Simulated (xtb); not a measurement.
**C$_{3}$H$_{11}$GeN: energy and gradient calculation**

System: C$_{3}$H$_{11}$GeN, multiplicity 3, SMILES C[CH2][GeH2][NH]C.
Method: GFN2-xTB (xtb 6.7.1).

The geometry is that of the parent species in another charge or spin state. The geometry comes from this level: GFN2-xTB.

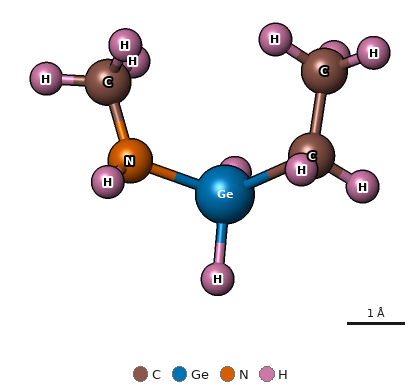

**Figure 1.** The structure (ball-and-stick view, seen at a tilt). Sticks mark near contacts. Bond lengths as drawn: C–C 1.52 Å, C–Ge 2.00 Å, C–H 1.09 to 1.10 Å, C–N 1.45 Å, Ge–H 1.51 Å, Ge–N 1.82 Å and H–N 1.01 Å.

## Results in brief

```csv
quantity,value
outcome,converged
electrons treated,32
total energy,−16.586688 hartree
dispersion energy,−0.009043 hartree
basis functions,37
largest force,5.538 eV/Å
dipole moment,2.84 D
hardware,"1 thread of Intel Xeon (Granite Rapids), 16 GiB of memory available, shared host"
peak memory,0.067 GiB
```

## Input file (coord)
```
$coord
      1.416198552317      3.277900038515     -1.337907198974  c
      2.867527113291      1.444015320872      0.336919270760  c
      1.481035055653     -2.072443743616      0.225463223929  ge
     -1.693251299448     -2.595141989687      1.441124039901  n
     -3.920199051014     -1.539918921696      0.238861382153  c
     -0.534660212440      3.454589431167     -0.710310255724  h
      2.274984589653      5.148369853930     -1.296919039331  h
      1.401269715933      2.617573038787     -3.286725059517  h
      2.849347947972      2.110370546937      2.289422097245  h
      4.840457879184      1.383033858830     -0.251579238971  h
      1.338398527766     -2.995650544541     -2.462785571919  h
      3.074773377379     -3.846953266423      1.777306317472  h
     -1.860662136829     -2.524447335365      3.343322356949  h
     -3.664764770748     -1.638902776104     -1.801343633777  h
     -5.582591122847     -2.655386458540      0.742397805320  h
     -4.287845268560      0.432974049674      0.752772401745  h
$end
```

## File .CHRG
```
0
```

## File .UHF
```
2
```

Command:
```bash
xtb --grad --gfn 2 -- coord > out.txt
```

## The program's output
```
* xtb version 6.7.1
   ID    Z sym.   atoms
    1    6 c      1, 2, 5
    2   32 ge     3
    3    7 n      4
    4    1 h      6-16

           -------------------------------------------------
          |                Calculation Setup                |
           -------------------------------------------------

          program call               : xtb --grad --gfn 2 -- coord
          coordinate file            : coord
          omp threads                :                     1

           -------------------------------------------------
          |                 G F N 2 - x T B                 |
           -------------------------------------------------

      * Hamiltonian:
        H0-scaling (s, p, d)           1.850000    2.230000    2.230000
        zeta-weighting                 0.500000
      * Dispersion:
        s8                             2.700000
        a1                             0.520000
        a2                             5.000000
        s9                             5.000000
      * Repulsion:
        kExp                           1.500000    1.000000
        rExp                           1.000000
      * Coulomb:
        alpha                          2.000000
        third order                    shell-resolved
        anisotropic                    true
        a3                             3.000000
        a5                             4.000000
        cn-shift                       1.200000
        cn-exp                         4.000000
        max-rad                        5.000000

          ...................................................
          :                      SETUP                      :
          :.................................................:
          :  # basis functions                  37          :
          :  # atomic orbitals                  36          :
          :  # shells                           22          :
          :  # electrons                        32          :
          :  max. iterations                   250          :
          :  Hamiltonian                  GFN2-xTB          :
          :  restarted?                      false          :
          :  GBSA solvation                  false          :
          :  PC potential                    false          :
          :  electronic temp.          300.0000000     K    :
          :  accuracy                    1.0000000          :
          :  -> integral cutoff          0.2500000E+02      :
          :  -> integral neglect         0.1000000E-07      :
          :  -> SCF convergence          0.1000000E-05 Eh   :
          :  -> wf. convergence          0.1000000E-03 e    :
          :  Broyden damping             0.4000000          :
          :  net charge                          0          :
          :  unpaired electrons                  2          :
          ...................................................

 iter      E             dE          RMSdq      gap      omega  full diag
   1    -16.1744613 -0.161745E+02  0.724E+00    0.79       0.0  T
   2    -15.7261691  0.448292E+00  0.928E+00    1.22       1.0  T
   3    -16.7373403 -0.101117E+01  0.774E+00    0.91       1.0  T
   4    -16.7172751  0.200651E-01  0.853E+00    0.96       1.0  T
   5    -16.5553612  0.161914E+00  0.480E+00    1.25       1.0  T
   6    -16.6721080 -0.116747E+00  0.431E+00    0.86       1.0  T
   7    -16.7804923 -0.108384E+00  0.103E+00    0.81       1.0  T
   8    -16.7879000 -0.740770E-02  0.104E+00    0.79       1.0  T
   9    -16.7881366 -0.236679E-03  0.380E-01    0.79       1.0  T
  10    -16.7892257 -0.108903E-02  0.383E-01    0.80       1.0  T
  11    -16.7892888 -0.631006E-04  0.131E-01    0.79       1.0  T
  12    -16.7893679 -0.791236E-04  0.137E-01    0.80       1.0  T
  13    -16.7893814 -0.134716E-04  0.759E-02    0.80       1.0  T
  14    -16.7893988 -0.174058E-04  0.493E-02    0.80       1.0  T
  15    -16.7894024 -0.361087E-05  0.225E-02    0.80       1.1  T
  16    -16.7894028 -0.403065E-06  0.133E-02    0.80       1.9  T
  17    -16.7894032 -0.448448E-06  0.290E-03    0.80       8.6  T
  18    -16.7894033 -0.434387E-07  0.796E-04    0.80      31.4  T
  19    -16.7894033 -0.435935E-08  0.340E-04    0.80      73.4  T

   *** convergence criteria satisfied after 19 iterations ***

         #    Occupation            Energy/Eh            Energy/eV
      -------------------------------------------------------------
         1        2.0000           -0.6286875             -17.1075
       ...           ...                  ...                  ...
        11        2.0000           -0.4615828             -12.5603
        12        2.0000           -0.4403020             -11.9812
        13        2.0000           -0.4312151             -11.7340
        14        2.0000           -0.4046316             -11.0106
        15        2.0000           -0.4002766             -10.8921
        16        1.0000           -0.3752869             -10.2121
        17        1.0000           -0.0840061              -2.2859 (HOMO)
        18        0.0000           -0.0546515              -1.4871 (LUMO)
        19                         -0.0325279              -0.8851
        20                         -0.0053428              -0.1454
        21                          0.0604080               1.6438
        22                          0.0803997               2.1878
       ...                                ...                  ...
        36                          1.2481274              33.9633
      -------------------------------------------------------------
                  HL-Gap            0.0293547 Eh            0.7988 eV
             Fermi-level           -0.2285529 Eh           -6.2192 eV

 transition dipole moment (au) for excitation:          16          17
     X       Y       Z
  -0.5429  -0.6755   0.1200  total (au/Debye):    0.875   2.224
 dE (eV)             :    7.926
 oscillator strength :  0.21021E+00

 SCC (total)                   0 d,  0 h,  0 min,  0.008 sec
 SCC setup                      ...        0 min,  0.000 sec (  0.801%)
 Dispersion                     ...        0 min,  0.000 sec (  0.691%)
 classical contributions        ...        0 min,  0.000 sec (  0.189%)
 integral evaluation            ...        0 min,  0.001 sec ( 11.679%)
 iterations                     ...        0 min,  0.004 sec ( 53.197%)
 molecular gradient             ...        0 min,  0.002 sec ( 22.970%)
 printout                       ...        0 min,  0.001 sec ( 10.381%)

         :::::::::::::::::::::::::::::::::::::::::::::::::::::
         ::                     SUMMARY                     ::
         :::::::::::::::::::::::::::::::::::::::::::::::::::::
         :: total energy             -16.586687701604 Eh    ::
         :: gradient norm              0.165045668637 Eh/a0 ::
         :: HOMO-LUMO gap              0.798781493500 eV    ::
         ::.................................................::
         :: SCC energy               -16.789368410536 Eh    ::
         :: -> isotropic ES            0.008484281360 Eh    ::
         :: -> anisotropic ES          0.004505153322 Eh    ::
         :: -> anisotropic XC          0.010809955566 Eh    ::
         :: -> dispersion             -0.009042793314 Eh    ::
         :: repulsion energy           0.202680708933 Eh    ::
         :: add. restraining           0.000000000000 Eh    ::
         :: total charge               0.000000000000 e     ::
         :::::::::::::::::::::::::::::::::::::::::::::::::::::

           -------------------------------------------------
          |                Property Printout                |
           -------------------------------------------------

    * Orbital Energies and Occupations

         #    Occupation            Energy/Eh            Energy/eV
      -------------------------------------------------------------
         1        2.0000           -0.6286875             -17.1075
       ...           ...                  ...                  ...
         5        2.0000           -0.5546497             -15.0928
         6        2.0000           -0.5227837             -14.2257
         7        2.0000           -0.5062395             -13.7755
         8        2.0000           -0.4986539             -13.5691
         9        2.0000           -0.4902207             -13.3396
        10        2.0000           -0.4783903             -13.0177
        11        2.0000           -0.4615828             -12.5603
        12        2.0000           -0.4403020             -11.9812
        13        2.0000           -0.4312151             -11.7340
        14        2.0000           -0.4046316             -11.0106
        15        2.0000           -0.4002766             -10.8921
        16        1.0000           -0.3752869             -10.2121
        17        1.0000           -0.0840061              -2.2859 (HOMO)
        18        0.0000           -0.0546515              -1.4871 (LUMO)
        19                         -0.0325279              -0.8851
        20                         -0.0053428              -0.1454
        21                          0.0604080               1.6438
        22                          0.0803997               2.1878
        23                          0.1243625               3.3841
        24                          0.1448076               3.9404
        25                          0.1621013               4.4110
        26                          0.1662780               4.5247
        27                          0.1729634               4.7066
        28                          0.1957068               5.3255
       ...                                ...                  ...
        36                          1.2481274              33.9633
      -------------------------------------------------------------
                  HL-Gap            0.0293547 Eh            0.7988 eV
             Fermi-level           -0.2285529 Eh           -6.2192 eV

     #   Z          covCN         q      C6AA      α(0)
     1   6 c        3.764    -0.096    22.378     6.743
     2   6 c        3.705    -0.075    22.097     6.720
     3  32 ge       3.634     0.044   171.413    23.525
     4   7 n        2.600    -0.251    26.548     7.652
     5   6 c        3.712    -0.032    21.282     6.592
     6   1 h        0.925     0.035     2.515     2.480
     7   1 h        0.925     0.044     2.390     2.418
     8   1 h        0.925     0.041     2.432     2.439
     9   1 h        0.924     0.033     2.551     2.497
    10   1 h        0.925     0.022     2.707     2.573
    11   1 h        0.937    -0.023     3.481     2.917
    12   1 h        0.937    -0.034     3.709     3.011
    13   1 h        0.861     0.150     1.399     1.853
    14   1 h        0.925     0.049     2.337     2.391
    15   1 h        0.924     0.040     2.447     2.446
    16   1 h        0.924     0.053     2.284     2.364

 Mol. C6AA /au·bohr⁶  :       2459.147953
 Mol. C8AA /au·bohr⁸  :      81096.350712
 Mol. α(0) /au        :         78.621361

Wiberg/Mayer (AO) data.
largest (>0.10) Wiberg bond orders for each atom

 ---------------------------------------------------------------------------
     #   Z sym  total        # sym  WBO       # sym  WBO       # sym  WBO
 ---------------------------------------------------------------------------
     1   6 c    3.996 --     2 c    1.056     6 h    0.982     8 h    0.981
                             7 h    0.953
     2   6 c    3.838 --     1 c    1.056    10 h    0.980     9 h    0.976
                             3 ge   0.577     4 n    0.150
     3  32 ge   3.218 --     4 n    0.888    12 h    0.846    11 h    0.836
                             2 c    0.577
     4   7 n    3.236 --     5 c    1.053    13 h    0.940     3 ge   0.888
                             2 c    0.150
     5   6 c    3.986 --     4 n    1.053    14 h    0.979    15 h    0.961
                            16 h    0.939
     6   1 h    0.999 --     1 c    0.982
     7   1 h    0.997 --     1 c    0.953
     8   1 h    0.998 --     1 c    0.981
     9   1 h    0.999 --     2 c    0.976
    10   1 h    0.999 --     2 c    0.980
    11   1 h    0.998 --     3 ge   0.836
    12   1 h    0.997 --     3 ge   0.846
    13   1 h    0.977 --     4 n    0.940
    14   1 h    0.998 --     5 c    0.979
    15   1 h    0.997 --     5 c    0.961
    16   1 h    0.995 --     5 c    0.939
 ---------------------------------------------------------------------------

Topologies differ in total number of bonds
Writing topology from bond orders to xtbtopo.mol

molecular dipole:
                 x           y           z       tot (Debye)
 q only:       -0.440       0.397       0.075
   full:       -0.744       0.823       0.134       2.840
molecular quadrupole (traceless):
                xx          xy          yy          xz          yz          zz
 q only:        1.389       1.110      -1.951      -0.621      -0.596       0.562
  q+dip:        0.860       2.882      -3.762      -1.419      -0.132       2.902
   full:        2.594       4.407      -2.496      -2.308      -0.568      -0.098

           -------------------------------------------------
          | TOTAL ENERGY              -16.586687701604 Eh   |
          | GRADIENT NORM               0.165045668637 Eh/α |
          | HOMO-LUMO GAP               0.798781493500 eV   |
           -------------------------------------------------

------------------------------------------------------------------------
------------------------------------------------------------------------
 total:
 *  cpu-time:     0 d,  0 h,  0 min,  0.014 sec
 * ratio c/w:     0.999 speedup
 SCF:
 *  cpu-time:     0 d,  0 h,  0 min,  0.008 sec
 * ratio c/w:     1.000 speedup
```

## Standard error
```
normal termination of xtb
```
